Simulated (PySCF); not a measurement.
## Run report: Rn⁷⁶⁺, atomic calculation

Rn⁷⁶⁺, configuration 1s2 2s2 2p6, multiplicity 1. Computed at this level: unrestricted LDA, even-tempered 17s10p5d5f4g, non-relativistic, point nucleus (PySCF).

## Input file
```python
from pyscf import gto, scf, dft, mp, cc
mol = gto.M(atom="Rn 0 0 0", charge=76, spin=0, symmetry="D2h",
            basis=gto.etbs([(0, 17, 60, 2.2), (1, 10, 78, 2.2), (2, 5, 300, 2.4), (3, 5, 450, 2.4), (4, 4, 680, 2.4)]))
mf = dft.UKS(mol, xc="LDA,VWN")
mf.irrep_nelec = {'Ag': (2, 2), 'B1u': (1, 1), 'B2u': (1, 1), 'B3u': (1, 1)}
mf.kernel()
```

The script is an equivalent of what the driver set up; the driver started from orbitals of its own, so the log can be shorter than this script's would be, and it computed the properties (radii, ⟨L²⟩, response) afterwards. It held the occupations shell by shell, which the script's counts by irreducible representation don't always enforce.

Hardware: 1 CPU thread, shared host.

## Log (extracts)
```
damping factor = 0
level_shift factor = 0
DIIS = <class 'pyscf.scf.diis.CDIIS'>
diis_start_cycle = 1
diis_space = 10
diis_damp = 0
SCF conv_tol = 1e-09
SCF conv_tol_grad = None
number electrons alpha = 5  beta = 5
XC functionals = LDA,VWN
    P. A. M. Dirac.,  Math. Proc. Cambridge Philos. Soc. 26, 376 (1930)
    F. Bloch.,  Z. Phys. 57, 545 (1929)
    S. H. Vosko, L. Wilk, and M. Nusair.,  Can. J. Phys. 58, 1200 (1980)
cycle= 1 E= -14043.0064374343  delta_E= -0.00911  |g|= 0.0434  |ddm|= 0.00813
cycle= 2 E= -14043.006439117  delta_E= -1.68e-06  |g|= 0.00171  |ddm|= 8.18e-05
cycle= 3 E= -14043.0064391203  delta_E= -3.34e-09  |g|= 1.3e-05  |ddm|= 3.19e-06
cycle= 4 E= -14043.0064391203  delta_E= 2.73e-11  |g|= 1.7e-08  |ddm|= 2.45e-08
converged SCF energy = -14043.0064391203  <S^2> = -6.2172489e-15  2S+1 = 1
```

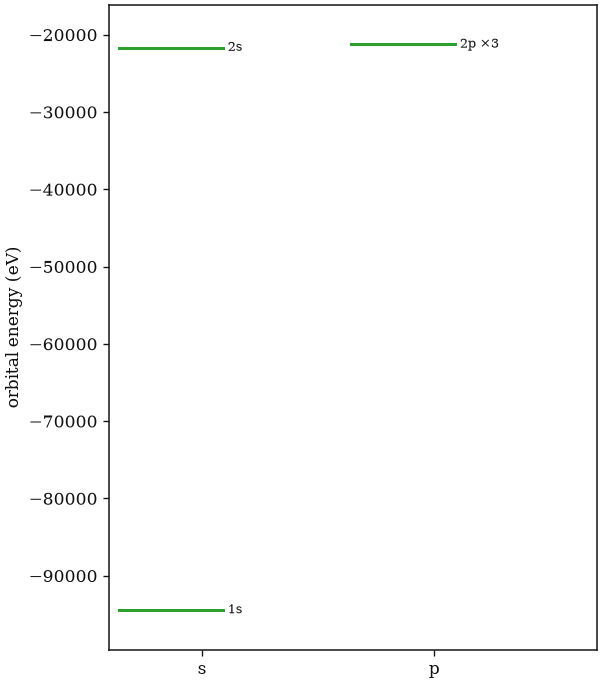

**Figure 1.** Orbital energies of the mean field, from the top down to −94.44 keV, by angular momentum; ×n counts the orbitals under one label. The highest filled orbital is 2p at −21.25 keV, the lowest empty one s at −8911 eV.

## Key numbers

- outcome: converged
- total energy: −14043.0064 hartree
- kinetic energy: 14041.8229 hartree
- SCF iterations: 4

## Notes

Relativity is left out, which matters for an atom this heavy.
